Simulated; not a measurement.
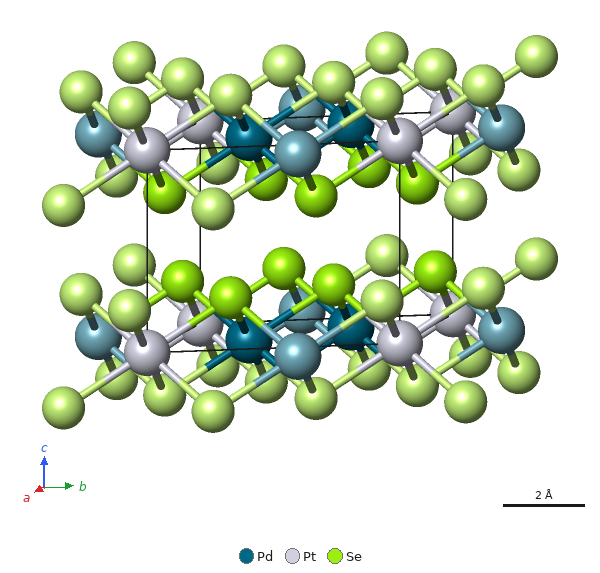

Fig. 1: The structure as given in the input (ball-and-stick view of the cell of the calculation, seen slightly off an axis; neighbours outside the cell are drawn fainter). Near neighbours in the crystal (not all of them lie inside the picture): Pd has 6 Se at 2.55 Å; Pt has 6 Se at 2.53 Å; Se has 2 Pd at 2.55 Å and 1 Pt at 2.53 Å.

## Run report: Pd₂PtSe₆, geometry relaxation (part 1 of 2)

Pd₂PtSe₆ (9 atoms in the cell), computed with DFT PBE, scalar-relativistic, plane waves, PAW, no spin polarisation.

The structure was made by a generator, so it may or may not be a known phase.

The input:
```yaml
crystal:
  lattice:
    - [6.5774788681, 0.0, 0.0]
    - [-3.2887394341, 5.6962637926, 0.0]
    - [0.0, 0.0, 5.0319391566]
  atoms:
    - { symbol: Pd, position: [0.6666666667, 0.3333333333, 0.0] }
    - { symbol: Pd, position: [0.3333333333, 0.6666666667, 0.0] }
    - { symbol: Pt, position: [0.0, 0.0, 0.0] }
    - { symbol: Se, position: [0.0, 0.3309294092, 0.2565218506] }
    - { symbol: Se, position: [0.6690705908, 0.6690705908, 0.2565218506] }
    - { symbol: Se, position: [0.3309294092, 0.0, 0.2565218506] }
    - { symbol: Se, position: [0.3309294092, 0.3309294092, 0.7434781494] }
    - { symbol: Se, position: [0.0, 0.6690705908, 0.7434781494] }
    - { symbol: Se, position: [0.6690705908, 0.0, 0.7434781494] }
basis:
  ecutwfc: 420
kpoints:
  mp_grid: { grid: [6, 6, 8] }
hamiltonian:
  xc: pbe
scf:
  occupations: { method: fermi_dirac, width: 0.15 }
output:
  forces: true
  stress: true
  eigenvalues: true
  write_density: true
  write_potential: true
  elf: true
  volumetric_format: npy
relax:
  adjacent_minimum: "off"
  f_tol: 0.001
  max_steps: 60
  cell: { stress_tol: 0.01 }
```

Machine: 1 thread of Intel Xeon @ 2.70GHz, 189 GiB of memory available, shared host.

Launched with:
```bash
dft run input.yaml --threads 1 --pin off --max-ram 2560MiB --backend cpu --events-out ev --progress --plain --runs-dir out
```

Log:
```
band count auto-derived: 92 (N_el = 150.0; filled up to band 75; 90 by the electrons, moments and atoms)
Engine: dft, x86_64-unknown-linux-gnu
Pseudopotentials: kind: paw
Pseudopotential: Pd, paw, valence charge 18, recommended cutoff 420 eV (normal), Pd.paw
Pseudopotential: Pt, paw, valence charge 18, recommended cutoff 420 eV (normal), Pt.paw
Pseudopotential: Se, paw, valence charge 16, recommended cutoff 420 eV (normal), Se.paw
Functional definition: PBE
  parameter kappa = 0.804
  parameter beta = 0.06672455060314922
  exchange = pbe_x(kappa = kappa, mu = beta*pi^2/3)
  correlation = pbe_c(beta = beta)
Crystal: 9 atoms, lattice volume = 188.532 Å³
Basis set: ecut = 420 eV, 3665 PW (Γ), exchange–correlation on 90×90×72 points (8 copies of the dense FFT grid, shifted against one another)
Bands: 92, of which v1, the nominal top of the filled ones, is band 75 counted from 1 (74 counted from 0)
Symmetry: 12 space group operations
Space group: P-31m (ITA 162), of the structure as read, at distance tolerance 5.7e-5 Å
k-points: 44 of 288
Non-local potential: Pd, projectors of the file, l = 0: 2, l = 1: 2, l = 2: 2, l = 3: 1
Non-local potential: Pt, projectors of the file, l = 0: 3, l = 1: 2, l = 2: 2, l = 3: 1
Non-local potential: Se, projectors of the file, l = 0: 2, l = 1: 2, l = 2: 3, l = 3: 1
PAW form: soft (Blöchl's): semilocal exchange-correlation on the pseudo side does not see the compensation charge
PAW one-centre angular grid: Pd, 590 points (default); XC on 64 Gauss nodes
PAW one-centre angular grid: Pt, 590 points (default); XC on 64 Gauss nodes
PAW one-centre angular grid: Se, 590 points (default); XC on 64 Gauss nodes
Initial density: superposition of atomic densities (neutral atoms: chi_scale 0, normalization atom), corrected by the library's trained network
Initial wavefunctions: pseudopotential atomic-orbital guess
Functional: x = pbe(κ = 0.804, μ = 0.2195149727645171), c = pbe(β = 0.06672455060314922)
SCF iter   1: F=—  HF=-59286.148781 eV  |F-HF|=—  |Δ(HF+E_count)|=         —  Δρ=3.42e-3  dr2=4.52e-2  ethr=1.77e-3  ⟨swp⟩=5.1  Hψ=13878  notcnv=0  defer=92
preconditioner: auto → LDOS  [metal: Δε(μ)=0.044 eV  Ē_g=10.224 eV  σ=0.150 eV  W_gap=0.07  n_scr=58 (ndim 8)  ℏωp=22.0 eV  f_vac=0.035  D(μ)=3.19/eV (n_scr^D=20)  β→1.0]
SCF iter   2: F=—  HF=-59286.149324 eV  |F-HF|=—  |Δ(HF+E_count)|=   5.43e-4  Δρ=1.88e-3  dr2=1.16e-2  ethr=3.01e-5  ⟨swp⟩=2.0  Hψ=5996  notcnv=0  defer=123
SCF iter   3: F=—  HF=-59286.148085 eV  |F-HF|=—  |Δ(HF+E_count)|=   1.24e-3  Δρ=2.81e-4  dr2=2.25e-4  ethr=7.73e-6  ⟨swp⟩=2.0  Hψ=4467  notcnv=0  defer=123
SCF iter   4: F=—  HF=-59286.148094 eV  |F-HF|=—  |Δ(HF+E_count)|=   8.35e-6  Δρ=6.24e-5  dr2=6.67e-6  ethr=1.50e-7  ⟨swp⟩=2.0  Hψ=4977  notcnv=0  defer=123
SCF iter   5: F=—  HF=-59286.148064 eV  |F-HF|=—  |Δ(HF+E_count)|=   2.97e-5  Δρ=1.97e-5  dr2=7.43e-7  ethr=4.44e-9  ⟨swp⟩=2.0  Hψ=5318  notcnv=0  defer=123
SCF iter   6: F=-59286.148064 eV  HF=-59286.148064 eV  |F-HF|=1.35e-8  |Δ(HF+E_count)|=   4.81e-7  Δρ=5.12e-6  dr2=4.86e-8  ethr=6.67e-11  ⟨swp⟩=13.4  Hψ=28837  notcnv=0
SCF 1 converged in 6 iterations: F = -59286.148064 eV  dr2 = 4.86e-8
  Residual-converged pass: ⟨swp⟩=1.0  Hψ=4226  notcnv=0  max |occ|·‖R‖ = 7.0e-9 eV (tolerance 1.0e-8 eV)  dr2=4.86e-8  dr2_onsite=4.19e-9  max |Δocc| = 1.1e-11
  greatest PAW one-centre occupation: 1.000 electrons in one spin orbital (limit 2), on the Pt atom at site 2 (counted from 0), in its partial waves of l = 0
relax step   1: F+E_penalty+E_count = -59286.14806448 eV  Δ(F+E_penalty+E_count) = +0.000e0 eV  max|allowed force component| = 2.506e-2 eV/Å  Δτ_max = 0.0000 Å  P = +0.113 GPa  Ω = 188.532 Å³  (6 SCF iters, dr2 threshold 1.00e-7 eV, accepted)
Crystal: 9 atoms, lattice volume = 188.008 Å³
Basis set: ecut = 420 eV, 3641 PW (Γ), exchange–correlation on 90×90×72 points (8 copies of the dense FFT grid, shifted against one another)
Initial density: handed on by an earlier stage of this run
Initial wavefunctions: those handed on with the density
iter 1 solved again at ethr=5.05e-7 eV; its pass at ethr=3.10e-3 eV (dr2=7.57e-4 eV) is discarded
SCF iter   1: F=—  HF=-59286.148511 eV  |F-HF|=—  |Δ(HF+E_count)|=         —  Δρ=6.14e-4  dr2=6.07e-4  ethr=5.05e-7  ⟨swp⟩=2.1  Hψ=15802  notcnv=0
preconditioner: auto → LDOS  [metal: Δε(μ)=0.054 eV  Ē_g=10.229 eV  σ=0.150 eV  W_gap=0.09  n_scr=58 (ndim 8)  ℏωp=22.0 eV  f_vac=0.032  D(μ)=3.26/eV (n_scr^D=20)  β→1.0]
SCF iter   2: F=—  HF=-59286.148480 eV  |F-HF|=—  |Δ(HF+E_count)|=   3.13e-5  Δρ=3.24e-4  dr2=3.58e-4  ethr=4.05e-7  ⟨swp⟩=2.0  Hψ=6882  notcnv=0
SCF iter   3: F=—  HF=-59286.148397 eV  |F-HF|=—  |Δ(HF+E_count)|=   8.30e-5  Δρ=4.68e-5  dr2=6.68e-6  ethr=2.39e-7  ⟨swp⟩=2.0  Hψ=5248  notcnv=0
SCF iter   4: F=—  HF=-59286.148363 eV  |F-HF|=—  |Δ(HF+E_count)|=   3.40e-5  Δρ=1.53e-5  dr2=3.42e-7  ethr=4.46e-9  ⟨swp⟩=2.0  Hψ=5481  notcnv=0
SCF iter   5: F=-59286.148363 eV  HF=-59286.148363 eV  |F-HF|=1.24e-9  |Δ(HF+E_count)|=   1.51e-8  Δρ=2.60e-6  dr2=8.85e-9  ethr=3.06e-11  ⟨swp⟩=8.1  Hψ=24463  notcnv=0
SCF 2 converged in 5 iterations: F = -59286.148363 eV  dr2 = 8.85e-9
relax step   2: F+E_penalty+E_count = -59286.14836307 eV  Δ(F+E_penalty+E_count) = -2.986e-4 eV  max|allowed force component| = 1.833e-2 eV/Å  Δτ_max = 0.0084 Å  P = -0.020 GPa  Ω = 188.008 Å³  energy of the carried Pulay correction = +9.156e-5 eV  (5 SCF iters, dr2 threshold 4.58e-8 eV, accepted)
Crystal: 9 atoms, lattice volume = 188.260 Å³
iter 1 solved again at ethr=4.96e-8 eV; its pass at ethr=3.10e-3 eV (dr2=7.44e-5 eV) is discarded
SCF iter   1: F=—  HF=-59286.148552 eV  |F-HF|=—  |Δ(HF+E_count)|=         —  Δρ=2.13e-4  dr2=6.72e-5  ethr=4.96e-8  ⟨swp⟩=2.2  Hψ=15574  notcnv=0
preconditioner: auto → LDOS  [metal: Δε(μ)=0.029 eV  Ē_g=10.222 eV  σ=0.150 eV  W_gap=0.05  n_scr=58 (ndim 8)  ℏωp=22.0 eV  f_vac=0.032  D(μ)=3.25/eV (n_scr^D=20)  β→1.0]
SCF iter   2: F=—  HF=-59286.148582 eV  |F-HF|=—  |Δ(HF+E_count)|=   3.00e-5  Δρ=1.24e-4  dr2=6.36e-5  ethr=4.48e-8  ⟨swp⟩=2.0  Hψ=6987  notcnv=0
SCF iter   3: F=—  HF=-59286.148560 eV  |F-HF|=—  |Δ(HF+E_count)|=   2.20e-5  Δρ=1.79e-5  dr2=6.94e-7  ethr=4.24e-8  ⟨swp⟩=2.0  Hψ=5252  notcnv=0
SCF iter   4: F=—  HF=-59286.148501 eV  |F-HF|=—  |Δ(HF+E_count)|=   5.90e-5  Δρ=5.34e-6  dr2=3.85e-8  ethr=4.63e-10  ⟨swp⟩=2.0  Hψ=5501  notcnv=0
SCF iter   5: F=-59286.148501 eV  HF=-59286.148501 eV  |F-HF|=5.53e-10  |Δ(HF+E_count)|=  3.20e-10  Δρ=1.03e-6  dr2=1.84e-9  ethr=1.40e-11  ⟨swp⟩=7.2  Hψ=22307  notcnv=0
SCF 3 converged in 5 iterations: F = -59286.148501 eV  dr2 = 1.84e-9
relax step   3: F+E_penalty+E_count = -59286.14850093 eV  Δ(F+E_penalty+E_count) = -1.379e-4 eV  max|allowed force component| = 2.155e-3 eV/Å  Δτ_max = 0.0032 Å  P = -0.016 GPa  Ω = 188.260 Å³  energy of the carried Pulay correction = +4.754e-5 eV  (5 SCF iters, dr2 threshold 2.10e-8 eV, accepted)
Crystal: 9 atoms, lattice volume = 188.184 Å³
iter 1 solved again at ethr=1.95e-9 eV; its pass at ethr=3.10e-3 eV (dr2=2.92e-6 eV) is discarded
SCF iter   1: F=—  HF=-59286.148503 eV  |F-HF|=—  |Δ(HF+E_count)|=         —  Δρ=3.56e-5  dr2=1.52e-6  ethr=1.95e-9  ⟨swp⟩=3.0  Hψ=16361  notcnv=0
preconditioner: auto → LDOS  [metal: Δε(μ)=0.029 eV  Ē_g=10.224 eV  σ=0.150 eV  W_gap=0.05  n_scr=58 (ndim 8)  ℏωp=22.0 eV  f_vac=0.032  D(μ)=3.25/eV (n_scr^D=20)  β→1.0]
SCF iter   2: F=—  HF=-59286.148525 eV  |F-HF|=—  |Δ(HF+E_count)|=   2.15e-5  Δρ=9.46e-6  dr2=4.30e-7  ethr=1.01e-9  ⟨swp⟩=2.0  Hψ=5280  notcnv=0
SCF iter   3: F=—  HF=-59286.148525 eV  |F-HF|=—  |Δ(HF+E_count)|=   6.80e-8  Δρ=4.15e-6  dr2=7.85e-8  ethr=2.86e-10  ⟨swp⟩=2.0  Hψ=5372  notcnv=0
SCF iter   4: F=—  HF=-59286.148525 eV  |F-HF|=—  |Δ(HF+E_count)|=   1.66e-8  Δρ=8.77e-7  dr2=3.24e-9  ethr=5.23e-11  ⟨swp⟩=2.0  Hψ=4972  notcnv=0
SCF iter   5: F=-59286.148525 eV  HF=-59286.148525 eV  |F-HF|=1.16e-10  |Δ(HF+E_count)|=  5.68e-10  Δρ=2.23e-7  dr2=1.62e-10  ethr=1.91e-12  ⟨swp⟩=6.1  Hψ=19159  notcnv=0
SCF 4 converged in 5 iterations: F = -59286.148525 eV  dr2 = 1.62e-10
relax step   4: F+E_penalty+E_count = -59286.14852455 eV  Δ(F+E_penalty+E_count) = -2.362e-5 eV  max|allowed force component| = 5.065e-4 eV/Å  Δτ_max = 0.0002 Å  P = +0.005 GPa  Ω = 188.184 Å³  energy of the carried Pulay correction = +6.076e-5 eV  (5 SCF iters, dr2 threshold 2.87e-9 eV, accepted)
Initial wavefunctions: pseudopotential atomic-orbital guess (no wavefunctions were taken with the density)
iter 1 solved again at ethr=1.16e-7 eV; its pass at ethr=3.10e-3 eV (dr2=1.74e-4 eV) is discarded
SCF iter   1: F=—  HF=-59286.148437 eV  |F-HF|=—  |Δ(HF+E_count)|=         —  Δρ=5.13e-5  dr2=1.07e-7  ethr=1.16e-7  ⟨swp⟩=3.0  Hψ=23302  notcnv=0
SCF iter   2: F=—  HF=-59286.148467 eV  |F-HF|=—  |Δ(HF+E_count)|=   2.99e-5  Δρ=1.73e-6  dr2=3.64e-9  ethr=7.15e-11  ⟨swp⟩=2.1  Hψ=7388  notcnv=0
SCF iter   3: F=—  HF=-59286.148467 eV  |F-HF|=—  |Δ(HF+E_count)|=  5.68e-10  Δρ=1.15e-6  dr2=2.72e-9  ethr=2.43e-12  ⟨swp⟩=2.0  Hψ=7360  notcnv=0
SCF iter   4: F=—  HF=-59286.148467 eV  |F-HF|=—  |Δ(HF+E_count)|=  9.46e-10  Δρ=5.00e-7  dr2=3.72e-10  ethr=1.81e-12  ⟨swp⟩=3.0  Hψ=7541  notcnv=0
SCF iter   5: F=—  HF=-59286.148467 eV  |F-HF|=—  |Δ(HF+E_count)|=  1.82e-10  Δρ=1.15e-7  dr2=2.55e-11  ethr=1.00e-12  ⟨swp⟩=2.0  Hψ=7052  notcnv=0
SCF iter   6: F=-59286.148467 eV  HF=-59286.148467 eV  |F-HF|=7.28e-12  |Δ(HF+E_count)|=  2.18e-11  Δρ=1.21e-8  dr2=2.47e-13  ethr=1.00e-12  ⟨swp⟩=6.1  Hψ=18198  notcnv=0
SCF 5 converged in 6 iterations: F = -59286.148467 eV  dr2 = 2.47e-13
relax step   5: F+E_penalty+E_count = -59286.14846674 eV  Δ(F+E_penalty+E_count) = +5.780e-5 eV  max|allowed force component| = 5.122e-4 eV/Å  Δτ_max = 0.0000 Å  P = +0.005 GPa  Ω = 188.184 Å³  stress off target by 8.93e-3 GPa  SCF on the basis re-selected at this cell (its energy is not comparable with the rows above)  (6 SCF iters)
```

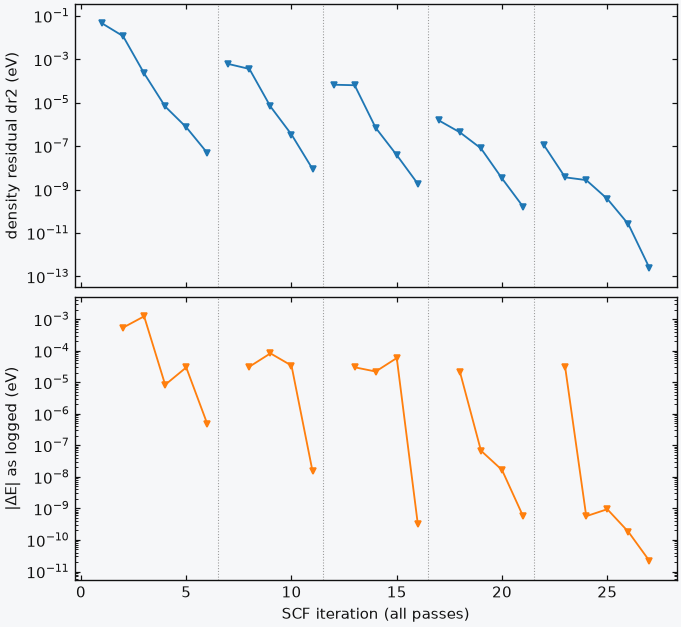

Fig. 2: Convergence of the self-consistent field: density residual dr2 and size of the energy change against the SCF iteration. The dotted lines part the SCF passes of the relaxation: geometry steps, rejected trials and re-solves on a re-selected basis. The 5 passes take 5 to 6 iterations each, 27 in all.

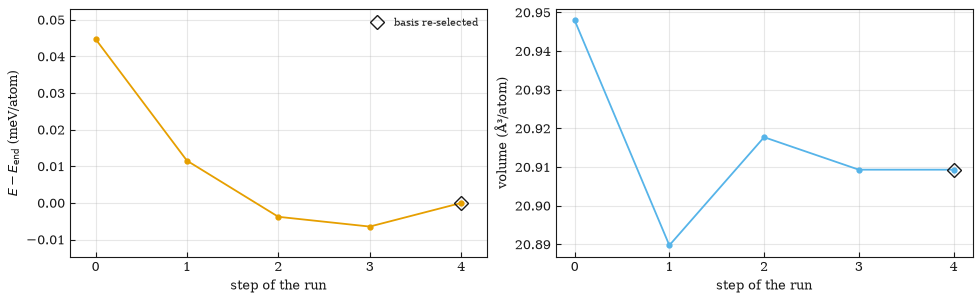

Fig. 3: Progress of the relaxation, step by step (the first geometry is step 0 here and step 1 in the log). Over 3 geometry steps the energy falls by 0.1 meV per atom. Largest force component: 0.025 eV/Å at the start, 0.00051 eV/Å at the end. The pressure goes from 0.11 to 0.01 GPa. The largest moves relative to the cell, 0.005 Å, are those of Se4, Se5, Se6, Se7, Se8 and Se9. Pd and Pt stay in place. Cell: a = b 6.577 → 6.580 Å (0.0 %), c 5.032 → 5.018 Å (−0.3 %). Volume −0.2 %. The space group stays P-31m (No. 162). A last SCF at the same geometry on a re-selected plane-wave basis shifts the energy by +0.0 meV per atom. (Atoms are counted from 1 in the order of the input.)

```
basis re-selected at this cell: Δ(F+E_penalty+E_count) = +5.780e-5 eV, ΔP = +0.000 GPa vs the last step (what re-selecting the basis moved, of the pressure what is left beyond the Pulay correction that the steps carried, after the strain that the cell walked since its last selection, with what the two solves' SCF thresholds leave and, on support functions, any second-order correction that the steps lacked; it is no measure of the basis error at this ecutwfc). This SCF's stress stands 8.93e-3 GPa from its target on what of the cell is left free (relax.cell.stress_tol is 1.00e-2 GPa) and its largest allowed force component is 5.12e-4 eV/Å (relax.f_tol is 1.00e-3 eV/Å): within both
SCF converged after 6 iterations
Free energy (F): -59286.148467 eV
Harris-Foulkes:  -59286.148467 eV  (|F-HF|=7.28e-12)
Internal energy: -59285.902159 eV  (E = F + TS)
E sigma→0 (E₀):  -59286.025313 eV
Entropy (-TS):   -0.246308 eV (-27.368 meV/atom)
Fermi energy:    11.737724 eV
--- Per-component energies (eV) ---
  E_band       = -2946.658755
  E_kinetic    = 2366.111449
  E_local      = -20952.604837  (includes V_loc(G=0)·N_el)
  E_nonlocal   = -2935.668466
  E_hartree    = 9764.196415
  E_xc         = -1221.755926
  E_vxc        = -1311.936086  (∫ρ·V_xc dr)
  E_paw        = -28425.669666  (= ΣΔE_a)
  E_vpaw       = 359.049432  (= ΣTr[D̂ρ^β])
  E_aug_tail   = -0.003033  (compensation charges beyond the density's cutoff)
  E_ewald      = -17880.508095
  E_smearing   = -0.246308  (= −TS)
  E_closure    = 0.000000  (closes the sum)
  Σ components = -59286.148467   (vs F -59286.148467, Δ=0.00e0)
--- Forces (eV/Å), atoms counted from 1 ---
  atom   1  Pd     0.00000000    -0.00000000    -0.00000000
  atom   2  Pd    -0.00000000     0.00000000     0.00000000
  atom   3  Pt     0.00000000     0.00000000     0.00000000
  atom   4  Se     0.00011286    -0.00019547     0.00051223
  atom   5  Se     0.00011286     0.00019547     0.00051223
  atom   6  Se    -0.00022571    -0.00000000     0.00051223
  atom   7  Se    -0.00011286    -0.00019547    -0.00051223
  atom   8  Se    -0.00011286     0.00019547    -0.00051223
  atom   9  Se     0.00022571     0.00000000    -0.00051223
  max |Σ_I F_I| component: 4.34e-18 eV/Å
--- Stress (GPa, compression-positive) ---
        0.008934       0.000000       0.000000
        0.000000       0.008934      -0.000000
        0.000000       0.000000      -0.002722
  P = ⅓ Tr σ = 0.0050 GPa (0.050 kbar)
--- Band table (eV; the first three rows and the last of 44) ---
```

Timing: the PBE cell relaxation behind this (9 atoms in its input) took 3.8 min of wall time on one thread of Intel Xeon at 2.7 GHz. The machine was shared, so the time is rough. The program was a development build.
